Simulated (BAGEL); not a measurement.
# C4H3F (SMILES FC=C1C=C1): levels of theory compared

Wanted: a comparison of 3 runs (HF/STO-3G, HF/3-21G, HF/6-31G*) of C4H3F. 

Program for the calculation: BAGEL 1.2.2.

1 further run of the same task is left out (set aside as unsound or not needed).

## (1) Starting point

The species is C4H3F (8 atoms), meant as a singlet with charge 0. SMILES: `FC=C1C=C1`. The C2–H6 distance was set to 2.369 Å, away from the relaxed value. At this shape a bond of the SMILES string is far longer than usual.

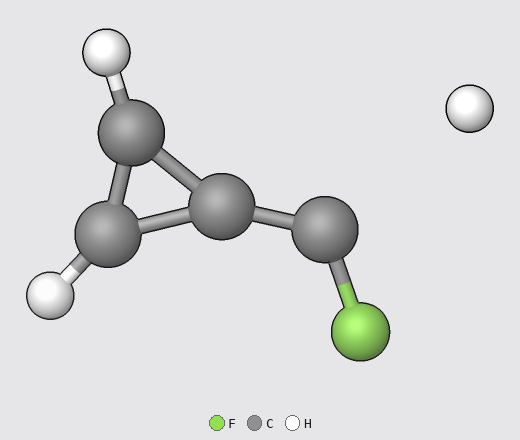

Viewed from a chosen angle; fluorine green, carbon grey, hydrogen white.

## (2) The energy at HF/STO-3G (density fitting with qzvpp-jkfit) (run 1)

File hf.json:

```json
{ "bagel": [

{
  "title": "molecule",
  "basis": "sto-3g",
  "df_basis": "qzvpp-jkfit",
  "angstrom": true,
  "geometry": [
    { "atom": "F", "xyz": [   -1.874215,    0.003642,    1.741531 ] },
    { "atom": "C", "xyz": [   -0.866855,    0.020932,    0.819411 ] },
    { "atom": "C", "xyz": [   -0.710405,   -0.959438,   -0.029059 ] },
    { "atom": "C", "xyz": [   -0.032875,   -1.617708,   -1.129719 ] },
    { "atom": "C", "xyz": [   -1.073325,   -2.242088,   -0.611609 ] },
    { "atom": "H", "xyz": [    0.461380,    1.975730,    0.988570 ] },
    { "atom": "H", "xyz": [    0.760885,   -1.573208,   -1.833969 ] },
    { "atom": "H", "xyz": [   -1.736065,   -3.071668,   -0.591039 ] }
  ]
},
{
  "title": "hf"
},
{
  "title": "print",
  "file": "orbitals.molden",
  "orbitals": true
}

]}
```

Launch:

```bash
BAGEL_NUM_THREADS=1 BAGEL hf.json > hf.out
```

Output:

```text
* using 1 threads per process

  ===============================================================
  ===============================================================

  *** Geometry ***

  { "atom" : "F", "xyz" : [     -3.541753,      0.006882,      3.291017 ] },
  { "atom" : "C", "xyz" : [     -1.638119,      0.039556,      1.548462 ] },
  { "atom" : "C", "xyz" : [     -1.342471,     -1.813075,     -0.054914 ] },
[... 4 lines of this table left out ...]
  { "atom" : "H", "xyz" : [     -3.280687,     -5.804611,     -1.116902 ] },

  Number of auxiliary basis functions:      431

  Since a DF basis is specified, we compute 2- and 3-index integrals:
    o Being stored without compression. Storage requirement is 0.003 GB

  Number of basis functions:       28
  Number of electrons      :       36

    * METHOD: MOLECULE                             0.12

  *** RHF ***

  === Nuclear Repulsion ===
   139.7889358987

      * DIIS with orbital gradients will be used.

  === RHF iteration (sto-3g) ===
      0       -248.79279768          0.01772329           0.01
      1       -248.87890011          0.00867445           0.01
      2       -248.89797086          0.00361872           0.01
[... 15 lines of this table left out ...]
     18       -248.90190789          0.00000001           0.01
    * SCF iteration converged.

    * Permanent dipole moment:
           (   -0.175884,     0.807528,     0.742136) a.u.

    * METHOD: HF                                   0.32

    * METHOD: PRINT                                0.00

  ===============================================================
```

Wall time 0.6 s (1 thread of Arm Neoverse V2, shared host).

## (3) A single-point energy at HF/3-21G (density fitting with qzvpp-jkfit) (run 2)

File input.json:

```json
{ "bagel" : [

{
  "title" : "molecule",
  "basis" : "3-21g",
  "df_basis" : "qzvpp-jkfit",
  "angstrom" : true,
  "geometry" : [
    { "atom" : "F", "xyz" : [      -1.874215,       0.003642,       1.741531 ] },
    { "atom" : "C", "xyz" : [      -0.866855,       0.020932,       0.819411 ] },
    { "atom" : "C", "xyz" : [      -0.710405,      -0.959438,      -0.029059 ] },
    { "atom" : "C", "xyz" : [      -0.032875,      -1.617708,      -1.129719 ] },
    { "atom" : "C", "xyz" : [      -1.073325,      -2.242088,      -0.611609 ] },
    { "atom" : "H", "xyz" : [       0.461380,       1.975730,       0.988570 ] },
    { "atom" : "H", "xyz" : [       0.760885,      -1.573208,      -1.833969 ] },
    { "atom" : "H", "xyz" : [      -1.736065,      -3.071668,      -0.591039 ] }
  ]
},

{
  "title" : "hf",
  "charge" : 0
},

{
  "title" : "print",
  "file" : "orbitals.molden",
  "orbitals" : true
}

]}
```

Launch:

```bash
BAGEL_NUM_THREADS=1 BAGEL input.json > input.out
```

Output:

```text
* using 1 threads per process

  ===============================================================
  ===============================================================

  *** Geometry ***

  { "atom" : "F", "xyz" : [     -3.541753,      0.006882,      3.291017 ] },
  { "atom" : "C", "xyz" : [     -1.638119,      0.039556,      1.548462 ] },
  { "atom" : "C", "xyz" : [     -1.342471,     -1.813075,     -0.054914 ] },
[... 4 lines of this table left out ...]
  { "atom" : "H", "xyz" : [     -3.280687,     -5.804611,     -1.116902 ] },

  Number of auxiliary basis functions:      431

  Since a DF basis is specified, we compute 2- and 3-index integrals:
    o Being stored without compression. Storage requirement is 0.009 GB

  Number of basis functions:       51
  Number of electrons      :       36

    * METHOD: MOLECULE                             0.12

  *** RHF ***

  === Nuclear Repulsion ===
   139.7889358987

      * DIIS with orbital gradients will be used.

  === RHF iteration (3-21g) ===
      0       -250.75700725          0.02037453           0.03
      1       -250.84822930          0.01046381           0.03
      2       -250.87085951          0.00270410           0.03
[... 13 lines of this table left out ...]
     16       -250.87366680          0.00000001           0.03
    * SCF iteration converged.

    * Permanent dipole moment:
           (   -0.390895,     1.115310,     1.162120) a.u.

    * METHOD: HF                                   0.55

    * METHOD: PRINT                                0.00

  ===============================================================
```

Run time: 0.85 s. Hardware: 1 thread of Arm Neoverse V2, shared host.

## (4) A single-point energy at HF/6-31G(d) (density fitting with qzvpp-jkfit, spherical functions) (run 3)

File job.json:

```json
{ "bagel" : [

{
  "title" : "molecule",
  "basis" : "6-31gs.json",
  "df_basis" : "qzvpp-jkfit",
  "angstrom" : "true",
  "geometry" : [
    { "atom" : "F", "xyz" : [      -1.874215,       0.003642,       1.741531 ] },
    { "atom" : "C", "xyz" : [      -0.866855,       0.020932,       0.819411 ] },
    { "atom" : "C", "xyz" : [      -0.710405,      -0.959438,      -0.029059 ] },
    { "atom" : "C", "xyz" : [      -0.032875,      -1.617708,      -1.129719 ] },
    { "atom" : "C", "xyz" : [      -1.073325,      -2.242088,      -0.611609 ] },
    { "atom" : "H", "xyz" : [       0.461380,       1.975730,       0.988570 ] },
    { "atom" : "H", "xyz" : [       0.760885,      -1.573208,      -1.833969 ] },
    { "atom" : "H", "xyz" : [      -1.736065,      -3.071668,      -0.591039 ] }
  ]
},

{ "title" : "hf" },

{ "title" : "print", "file" : "orbitals.molden", "orbitals" : "true" }

]}
```

The basis set 6-31G* is read from a file made from the Basis Set Exchange's data (not shown).

Launch:

```bash
BAGEL_NUM_THREADS=1 BAGEL job.json > job.out
```

Output:

```text
* using 1 threads per process

  ===============================================================
  ===============================================================

  *** Geometry ***

  { "atom" : "F", "xyz" : [     -3.541753,      0.006882,      3.291017 ] },
  { "atom" : "C", "xyz" : [     -1.638119,      0.039556,      1.548462 ] },
  { "atom" : "C", "xyz" : [     -1.342471,     -1.813075,     -0.054914 ] },
[... 4 lines of this table left out ...]
  { "atom" : "H", "xyz" : [     -3.280687,     -5.804611,     -1.116902 ] },

  Number of auxiliary basis functions:      431

  Since a DF basis is specified, we compute 2- and 3-index integrals:
    o Being stored without compression. Storage requirement is 0.020 GB

  Number of basis functions:       76
  Number of electrons      :       36

    * METHOD: MOLECULE                             0.16

  *** RHF ***

  === Nuclear Repulsion ===
   139.7889358987

      * DIIS with orbital gradients will be used.

  === RHF iteration (6-31gs.json) ===
      0       -252.09668138          0.01750067           0.04
      1       -252.22488442          0.01048748           0.04
      2       -252.27446010          0.00235968           0.04
[... 13 lines of this table left out ...]
     16       -252.27878559          0.00000001           0.04
    * SCF iteration converged.

    * Permanent dipole moment:
           (   -0.295436,     1.277986,     1.190329) a.u.

    * METHOD: HF                                   0.85

    * METHOD: PRINT                                0.01

  ===============================================================
```

Run time: 1.2 s. Hardware: 1 thread of Arm Neoverse V2, shared host; peak memory 0.095 GiB.

## (5) The series

| run | level | energy (Eh) | dipole moment (D) | HOMO energy (eV) | LUMO energy (eV) | wall time |
| --- | --- | --- | --- | --- | --- | --- |
| 1 | HF/STO-3G (density fitting with qzvpp-jkfit) | -248.901908 | 2.82 | -6.07 | 3.30 | 0.6 s |
| 2 | HF/3-21G (density fitting with qzvpp-jkfit) | -250.873667 | 4.21 | -8.70 | 0.43 | 0.85 s |
| 3 | HF/6-31G* (density fitting with qzvpp-jkfit, spherical functions) | -252.278786 | 4.50 | -8.73 | 0.45 | 1.2 s |

## (6) Results

| quantity | value |
| --- | --- |
| run 3: total energy | -252.27879 Eh |
| run 3: dipole moment | 4.50 D |
| run 3: HOMO energy | -8.73 eV |
| run 3: LUMO energy | 0.45 eV |
| run 3: HOMO–LUMO gap | 9.18 eV |

In words: The dipole moment (its size) runs from 2.82 D (HF/STO-3G) to 4.50 D (HF/6-31G*). The HOMO–LUMO gap runs from 9.13 eV (HF/3-21G) to 9.37 eV (HF/STO-3G). In run 1 the basis is minimal, so the values are rough. In runs 1, 2, 3 a closed-shell determinant meets a far-stretched bond, which it describes badly. All runs together took 2.6 s, the longest 1.2 s.
